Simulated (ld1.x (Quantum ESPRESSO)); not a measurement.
# A PAW potential for Pt, from input to tests

Aim: build the potential from the settings below, then test how well it stands in for the atom: other configurations, scattering, ghost states and the plane-wave cutoff that it needs.

Method: ld1.x (Quantum ESPRESSO) 7.5, PBE, scalar-relativistic.

### Step 1. Settings

Typed settings, in words:

```
element                 : platinum (Pt, Z = 78)
type                    : PAW
frozen core             : [Kr] 4d10
valence charge          : 32
reference configuration : 4f14 5s2 5p6 5d10 6s0 6p0
partial waves           : 5s (bound): rcut 1.45, rcutus 1.80 bohr; 6s (bound, empty): rcut 1.45, rcutus 1.80 bohr; 5p (bound): rcut 1.70, rcutus 2.15 bohr; 6p (bound, empty): rcut 1.70, rcutus 2.15 bohr; 5d (bound): rcut 1.40, rcutus 1.80 bohr; 5d channel at 3.75 Ry: rcut 1.40, rcutus 1.80 bohr; 4f (bound): rcut 0.90, rcutus 1.00 bohr; 4f channel at -3.45 Ry: rcut 0.90, rcutus 1.00 bohr
local potential         : all-electron potential smoothed inside 1.65 bohr (lloc = -1)
core correction         : Bessel-smoothed model core inside 0.70 bohr
augmentation charge     : BESSEL, radius 0.65 bohr
```

An earlier all-electron run gives the scale for the radii.

All-electron outer shells of the reference configuration (PBE, scalar-relativistic, ld1.x):

| shell | level (eV) | outermost node (bohr) | outermost maximum (bohr) |
| --- | --- | --- | --- |
| 4p | -517.45 | 0.22 | 0.41 |
| 4d | -304.35 | 0.20 | 0.42 |
| 5s | -99.40 | 0.49 | 0.87 |
| 4f | -67.59 | – | 0.38 |
| 5p | -53.73 | 0.53 | 0.98 |
| 6s | -4.89 | 1.15 | 2.44 |
| 5d | -4.46 | 0.57 | 1.28 |
| 6p | -0.56 | 1.37 | 4.03 |

### Step 2. Generation

Pt.in

```
 &input
   title='Pt', zed=78., rel=1, dft='PBE', iswitch=3,
   config='[Xe] 4f14 5d10 6s0 6p0',
   nld=4, rlderiv=2.35, eminld=-9.0, emaxld=5.0, deld=0.04
 /
 &inputp
   pseudotype=3, lpaw=.true., tm=.true., lloc=-1, rcloc=1.65,
   nlcc=.true., new_core_ps=.true., rcore=0.70,
   which_augfun='BESSEL', rmatch_augfun=0.65,
   file_pseudopw='Pt.UPF', file_wfcaegen='ae.wfc', file_wfcncgen='nc.wfc', file_beta='beta', file_chi='chi', file_wfcusgen='us.wfc'
 /
8
5S  1  0   2.00   0.00  1.45  1.80  0.0
6S  2  0   0.00   0.00  1.45  1.80  0.0
5P  2  1   6.00   0.00  1.70  2.15  0.0
6P  3  1   0.00   0.00  1.70  2.15  0.0
5D  3  2  10.00   0.00  1.40  1.80  0.0
5D  3  2   0.00   3.75  1.40  1.80  0.0
4F  4  3  14.00   0.00  0.90  1.00  0.0
4F  4  3   0.00  -3.45  0.90  1.00  0.0
 &test
   configts(1)='4f14 5s2 5p6 5d10 6s0 6p0'
 /
```

Command:

```bash
ld1.x < Pt.in > Pt.out
```

What the program wrote to Pt.out (without the banner and most projector matrices):

```text
     Program LD1 v.7.5
     --------------------------- All-electron run ----------------------------

     Pt
     scalar relativistic calculation

     atomic number is 78.00
     dft =PBE   lsd =0 sic =0 latt =0  beta=0.20 tr2=1.0E-14
     Exchange-correlation= PBE
                           (   1   4   3   4   0   0   0)
     mesh =1277 r(mesh) =  98.81913 a.u. xmin = -7.00 dx = 0.01250
     1 Ry =  13.60569312 eV, c = 137.03599908

     n l     nl                  e(Ry)          e(Ha)          e(eV)
     1 0     1S 1( 2.00)     -5765.0020     -2882.5010    -78436.8481
     2 0     2S 1( 2.00)     -1012.5869      -506.2935    -13776.9470
     2 1     2P 1( 6.00)      -877.3940      -438.6970    -11937.5538
     3 0     3S 1( 2.00)      -237.7099      -118.8550     -3234.2083
     3 1     3P 1( 6.00)      -198.3477       -99.1738     -2698.6579
     4 0     4S 1( 2.00)       -50.9379       -25.4690      -693.0455
     4 1     4P 1( 6.00)       -38.0322       -19.0161      -517.4539
     3 2     3D 1(10.00)      -155.7049       -77.8524     -2118.4729
     5 0     5S 1( 2.00)        -7.3058        -3.6529       -99.3999
     5 1     5P 1( 6.00)        -3.9493        -1.9747       -53.7332
     4 2     4D 1(10.00)       -22.3692       -11.1846      -304.3481
     4 3     4F 1(14.00)        -4.9681        -2.4840       -67.5942
     5 2     5D 1(10.00)        -0.3279        -0.1639        -4.4612
     6 0     6S 1( 0.00)        -0.3594        -0.1797        -4.8897
     6 1     6P 1( 0.00)        -0.0408        -0.0204        -0.5553

     final scf error:  5.7E-15 reached in  35 iterations

     Etot =  -36827.042042 Ry,  -18413.521021 Ha, -501057.432658 eV

     Ekin =   41083.230702 Ry,   20541.615351 Ha,  558965.829427 eV
     Encl =  -91540.441058 Ry,  -45770.220529 Ha,-1245471.149373 eV
     Eh   =   14338.805890 Ry,    7169.402945 Ha,  195089.392686 eV
     Exc  =    -708.637576 Ry,    -354.318788 Ha,   -9641.505398 eV

     normalization and overlap integrals

     s(1S/1S) =  1.000000  <r> =   0.0171  <r2> =    0.0004  r(max) =   0.0106
     s(2S/2S) =  1.000000  <r> =   0.0723  <r2> =    0.0062  r(max) =   0.0612
     s(2P/2P) =  1.000000  <r> =   0.0652  <r2> =    0.0052  r(max) =   0.0507
     s(3S/3S) =  1.000000  <r> =   0.1871  <r2> =    0.0400  r(max) =   0.1726
     s(3P/3P) =  1.000000  <r> =   0.1882  <r2> =    0.0411  r(max) =   0.1726
     s(4S/4S) =  1.000000  <r> =   0.4150  <r2> =    0.1944  r(max) =   0.3890
     s(4P/4P) =  1.000000  <r> =   0.4419  <r2> =    0.2219  r(max) =   0.4089
     s(3D/3D) =  1.000000  <r> =   0.1704  <r2> =    0.0340  r(max) =   0.1396
     s(5S/5S) =  1.000000  <r> =   0.9537  <r2> =    1.0213  r(max) =   0.8657
     s(5P/5P) =  1.000000  <r> =   1.1084  <r2> =    1.3927  r(max) =   0.9810
     s(4D/4D) =  1.000000  <r> =   0.4682  <r2> =    0.2534  r(max) =   0.4193
     s(4F/4F) =  1.000000  <r> =   0.5163  <r2> =    0.3250  r(max) =   0.3842
     s(5D/5D) =  1.000000  <r> =   1.7721  <r2> =    3.8972  r(max) =   1.2754
     s(6S/6S) =  1.000000  <r> =   3.0454  <r2> =   10.7676  r(max) =   2.4432
     s(6P/6P) =  1.000000  <r> =   5.6035  <r2> =   38.6714  r(max) =   4.0281

     ------------------------ End of All-electron run ------------------------

     --------------------- Generating PAW atomic setup --------------------

      Generating local potential from pseudized AE potential:
      Matching radius rcloc =   1.6500

      Local pseudo, rcloc= 1.638 Estimated cut-off energy=     9.55 Ry

      Computing core charge for nlcc:

       r > 0.71 : true rho core
      Core charge pseudized with two Bessel functions
      Integrated core pseudo-charge :  22.37
      Wfc-us  5S rcutus= 1.810  Estimated cut-off energy=    17.69 Ry
      Wfc-us  6S rcutus= 1.810  Estimated cut-off energy=    35.85 Ry
      Wfc-us  5P rcutus= 2.156  Estimated cut-off energy=    19.13 Ry
      Wfc-us  6P rcutus= 2.156  Estimated cut-off energy=    35.63 Ry
      Wfc-us  5D rcutus= 1.810  Estimated cut-off energy=    35.09 Ry
      Wfc-us  5D rcutus= 1.810  Estimated cut-off energy=    62.27 Ry
      Wfc-us  4F rcutus= 0.993  Estimated cut-off energy=   165.25 Ry
      Wfc-us  4F rcutus= 0.993  Estimated cut-off energy=   229.60 Ry

     Required augmentation: BESSEL   radius:    0.650000
     Suggested rho cutoff for augmentation: 357.54 Ry

     Estimated PAW energy =-1674.335892 Ryd

     The PAW screened D coefficients
     3.50012     5.53232     0.00000     0.00000     0.00000     0.00000
     0.00000     0.00000
     5.53232     3.69337     0.00000     0.00000     0.00000     0.00000
     0.00000     0.00000
     0.00000     0.00000    -2.11075     1.01257     0.00000     0.00000
     0.00000     0.00000
     0.00000     0.00000     1.01257     0.56050     0.00000     0.00000
     0.00000     0.00000
     0.00000     0.00000     0.00000     0.00000    -0.08572     0.18930
     0.00000     0.00000
     0.00000     0.00000     0.00000     0.00000     0.18930    -0.74023
     0.00000     0.00000
     0.00000     0.00000     0.00000     0.00000     0.00000     0.00000
   -10.78153    -5.73113
     0.00000     0.00000     0.00000     0.00000     0.00000     0.00000
    -5.73113    -3.36277

     The PAW descreened D coefficients (US)
     4.30120   -10.55037     0.00000     0.00000     0.00000     0.00000
     0.00000     0.00000
   -10.55037    -9.41929     0.00000     0.00000     0.00000     0.00000
     0.00000     0.00000
     0.00000     0.00000    28.19706    -8.41614     0.00000     0.00000
     0.00000     0.00000
     0.00000     0.00000    -8.41614    -8.56172     0.00000     0.00000
     0.00000     0.00000
     0.00000     0.00000     0.00000     0.00000     2.56594    -4.42501
     0.00000     0.00000
     0.00000     0.00000     0.00000     0.00000    -4.42501   -13.58553
     0.00000     0.00000
     0.00000     0.00000     0.00000     0.00000     0.00000     0.00000
    15.93568     7.90405
     0.00000     0.00000     0.00000     0.00000     0.00000     0.00000
     7.90405     3.62722

     ------------------- End of pseudopotential generation -------------------

     [... the all-electron block is printed once more ...]


     Computing logarithmic derivative in   2.33862
     Computing logarithmic derivative in   2.33862
     Computing the partial wave expansion
     R is outside the sphere for l=    0 j= 0.00
     R is outside the sphere for l=    0 j= 0.00
     R is outside the sphere for l=    1 j= 0.00
     R is outside the sphere for l=    1 j= 0.00
     R is outside the sphere for l=    2 j= 0.00
     R is outside the sphere for l=    2 j= 0.00
     R is outside the sphere for l=    3 j= 0.00
     R is outside the sphere for l=    3 j= 0.00

     ---------------------- Testing the pseudopotential ----------------------

     Pt
     scalar relativistic calculation

     atomic number is 78.00   valence charge is 32.00
     dft = SLA  PW   PBX  PBC   lsd =0 sic =0 latt =0  beta=0.20 tr2=1.0E-14
     mesh =1277 r(mesh) =  98.81913 xmin = -7.00 dx = 0.01250

     n l     nl             e AE (Ry)        e PS (Ry)    De AE-PS (Ry)
     4 3     4F   1(14.00)       -4.96808       -4.96808        0.00000
     1 0     5S   1( 2.00)       -7.30575       -7.30576        0.00000
     2 1     5P   1( 6.00)       -3.94931       -3.94932        0.00000
     3 2     5D   1(10.00)       -0.32789       -0.32790        0.00000
     2 0     6S   1( 0.00)       -0.35939       -0.35939        0.00000
     3 1     6P   1( 0.00)       -0.04081       -0.04081        0.00000

     eps = 3.0E-16  iter =  9

     Etot =  -36827.042042 Ry,  -18413.521021 Ha, -501057.432658 eV
     Etotps = -1674.335905 Ry,    -837.167952 Ha,  -22780.500504 eV

     Ekin =    1737.731268 Ry,     868.865634 Ha,   23643.038361 eV
     Encl =   -3684.217003 Ry,   -1842.108502 Ha,  -50126.325946 eV
     Ehrt =     980.787404 Ry,     490.393702 Ha,   13344.292435 eV
     Ecxc =    -708.637573 Ry,    -354.318787 Ha,   -9641.505354 eV
     (Ecc =     -99.769692 Ry,     -49.884846 Ha,   -1357.435814 eV)

     ---------------------- End of pseudopotential test ----------------------
```

It took 3.4 s on 1 thread of Neoverse-V1, shared host. (Generation and the later configuration tests together.)

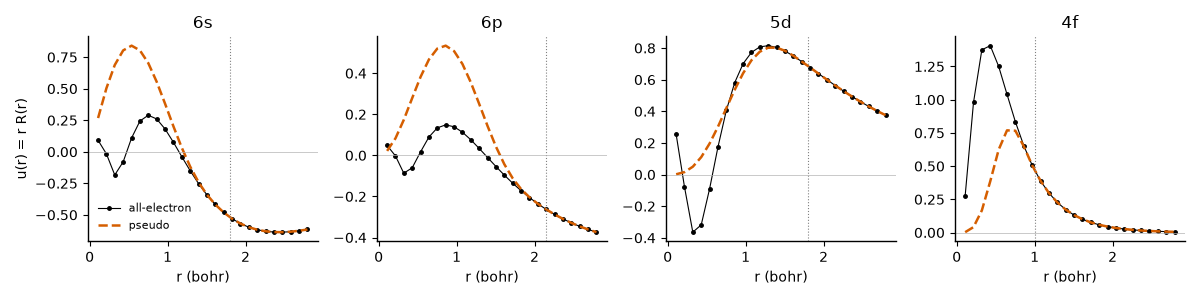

Bound waves of the atom and their pseudo partners (6s, 6p, 5d, 4f), with the matching radii dotted. The curves join 26 sampled radii, too few to resolve the innermost nodes.

### Step 3. Transferability test

Pt.test.in

```
 &input
   title='Pt', zed=78., rel=1, dft='PBE', iswitch=2,
   config='[Xe] 4f14 5d10 6s0 6p0'
 /
 &test
   file_pseudo='Pt.UPF', nconf=8,
   configts(1)='4f14 5s2 5p6 5d10 6s0 6p0',
   configts(2)='4f14 5s2 5p6 5d9 6s1 6p0',
   configts(3)='4f14 5s2 5p6 5d9 6s0 6p0',
   configts(4)='4f14 5s2 5p6 5d8 6s0 6p0',
   configts(5)='4f14 5s2 5p6 5d8 6s1 6p0',
   configts(6)='4f14 5s2 5p6 5d9 6s0 6p1',
   configts(7)='4f14 5s2 5p6 5d8 6s1 6p1',
   configts(8)='4f14 5s2 5p6 5d6 6s0 6p0'
 /
```

Command:

```bash
ld1.x < Pt.test.in > Pt.test.out
```

Pt.test.out, the pseudopotential blocks, each with the warnings that came before it:

```text
     ---------------------- Testing the pseudopotential ----------------------

     Pt
     scalar relativistic calculation

     atomic number is 78.00   valence charge is 32.00
     dft =SLA  PW   PBX  PBC   lsd =0 sic =0 latt =0  beta=0.20 tr2=1.0E-14
     mesh =1277 r(mesh) =  98.81913 xmin = -7.00 dx = 0.01250

     n l     nl             e AE (Ry)        e PS (Ry)    De AE-PS (Ry)
     4 3     4F   1(14.00)       -4.96808       -4.96808        0.00000
     1 0     5S   1( 2.00)       -7.30575       -7.30576        0.00000
     2 1     5P   1( 6.00)       -3.94931       -3.94932        0.00000
     3 2     5D   1(10.00)       -0.32789       -0.32790        0.00000
     2 0     6S   1( 0.00)       -0.35939       -0.35939        0.00000
     3 1     6P   1( 0.00)       -0.04081       -0.04081        0.00000

     eps = 1.0E-15  iter =  9

     Etot =  -36827.042042 Ry,  -18413.521021 Ha, -501057.432653 eV
     Etotps = -1674.335905 Ry,    -837.167952 Ha,  -22780.500502 eV

     Ekin =    1737.731269 Ry,     868.865634 Ha,   23643.038370 eV
     Encl =   -3684.217004 Ry,   -1842.108502 Ha,  -50126.325953 eV
     Ehrt =     980.787404 Ry,     490.393702 Ha,   13344.292435 eV
     Ecxc =    -708.637573 Ry,    -354.318787 Ha,   -9641.505354 eV
     (Ecc =     -99.769692 Ry,     -49.884846 Ha,   -1357.435814 eV)

     ---------------------- End of pseudopotential test ----------------------

     Warning: convergence not achieved
     Warning: n=1, l=0 expected 0 nodes, found 1
     Warning: n=2, l=1 expected 0 nodes, found 1
     Warning: n=3, l=2 expected 0 nodes, found 1
     ---------------------- Testing the pseudopotential ----------------------

     Pt
     [...]
     n l     nl             e AE (Ry)        e PS (Ry)    De AE-PS (Ry)
     4 3     4F   1(14.00)       -5.15060       -5.02787       -0.12274  !
     1 0     5S   1( 2.00)       -7.48353       -7.46599       -0.01754  !
     2 1     5P   1( 6.00)       -4.11726       -4.08539       -0.03188  !
     3 2     5D   1( 9.00)       -0.45135       -0.43789       -0.01346  !
     2 0     6S   1( 1.00)       -0.41593       -0.44111        0.02518  !
     3 1     6P   1( 0.00)       -0.06177       -0.06974        0.00798  !

     eps = 1.2E-03  iter =201

     Etot =  -36827.040744 Ry,  -18413.520372 Ha, -501057.414987 eV
     Etotps = -1674.424522 Ry,    -837.212261 Ha,  -22781.706204 eV
     dEtot_ae =       0.001298 Ry
     dEtot_ps =      -0.088617 Ry,   Delta E=       0.089916 Ry

     [...]
     ---------------------- End of pseudopotential test ----------------------

     ---------------------- Testing the pseudopotential ----------------------

     Pt
     [...]
     n l     nl             e AE (Ry)        e PS (Ry)    De AE-PS (Ry)
     4 3     4F   1(14.00)       -5.75245       -5.74180       -0.01065  !
     1 0     5S   1( 2.00)       -8.08868       -8.08739       -0.00129
     2 1     5P   1( 6.00)       -4.72626       -4.72640        0.00014
     3 2     5D   1( 9.00)       -1.05131       -1.05097       -0.00034
     2 0     6S   1( 0.00)       -0.94666       -0.94771        0.00105
     3 1     6P   1( 0.00)       -0.48931       -0.49008        0.00077

     eps = 8.5E-15  iter = 22

     Etot =  -36826.365005 Ry,  -18413.182502 Ha, -501048.221089 eV
     Etotps = -1673.659040 Ry,    -836.829520 Ha,  -22771.291290 eV
     dEtot_ae =       0.677038 Ry
     dEtot_ps =       0.676865 Ry,   Delta E=       0.000173 Ry

     [...]
     ---------------------- End of pseudopotential test ----------------------
```

6 tests gave no usable energy difference (4f14 5s2 5p6 5d9 6s1 6p0; 4f14 5s2 5p6 5d8 6s0 6p0; 4f14 5s2 5p6 5d8 6s1 6p0; 4f14 5s2 5p6 5d9 6s0 6p1; others); the test run stopped with "negative rho".

Excitation and ionisation energies from 4f14 5s2 5p6 5d10 6s0 6p0, with the error of the potential.

```csv
valence configuration,charge,ΔE all-electron (eV),error AE − PS (meV)
4f14 5s2 5p6 5d9 6s0 6p0,+1,9.212,+2.4
```

### Step 4. Scattering by logarithmic derivatives

Taken from the files of the generation run. The phase is arctan(r·u′/u) with u = r·R, unwrapped, with energies in Ry. A pole is an energy at which the radial function vanishes at the test radius. The pseudo phase is shifted by a multiple of π to meet the all-electron one at the reference energy. Levels narrower than the energy grid can be missing from the poles. Left out: p, d, where the overlap operator is not positive , so their phases aren't trusted. The last column is the largest difference on the grid between −1 and +1 Ry.

| channel | radius (bohr) | reference (Ry) | poles AE | poles PS | window around the reference with phases within 0.05 rad (Ry) | largest difference near zero (rad) |
| --- | --- | --- | --- | --- | --- | --- |
| s | 2.34 | -0.36 | -7.28, 3.09 | -7.28, 3.12 | the whole range | 0.000 |
| f | 2.34 | -4.97 | -4.98, 4.77 | -4.98, 4.83 | the whole range | 0.000 |

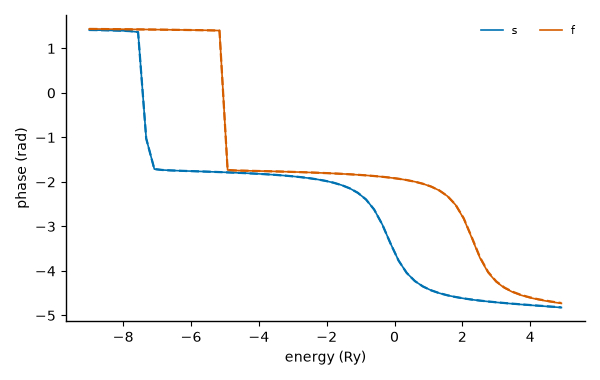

All-electron (solid) and pseudo (dashed) phases against energy.

### Step 5. Cutoff and ghost test in a Bessel basis

This step uses the generator's waves and projectors in a separate script. Basis: spherical Bessel functions vanishing at 20 bohr, q² up to the cutoff; potential fixed at the reference.

No cutoffs are read. The overlap operator is not positive in p, d (lowest eigenvalue -2.260), so the test is not defined there. The ghost test is not conclusive.

### Step 6. Results

```
                                                quantity                                                      value
                                                 cutoffs                                             not determined
                                            bound ghosts                                             not determined
                            largest test error (AE − PS)  +2.4 meV, for 4f14 5s2 5p6 5d9 6s0 6p0 (6 tests unsolved)
largest phase difference near zero energy, channels read                                                  0.000 rad
         lowest eigenvalue of the overlap (Bessel basis)                                                 -2.260 (d)
```

**Reading.** The overlap operator is not positive definite in p, d, so a plane-wave run would break down once the basis is large enough. The worst unpolarised test, 4f14 5s2 5p6 5d9 6s0 6p0, is off by 2.4 meV on 9.2 eV; by total energies transferability rates as very good where solved. The test run broke off, so later configurations gave nothing; the verdict rests on few tests. No cutoffs are read. Ghosts could not be judged. Near zero energy the phases of the channels with partial waves that could be evaluated agree within 0.001 rad. All of this concerns the isolated atom, not yet a solid.
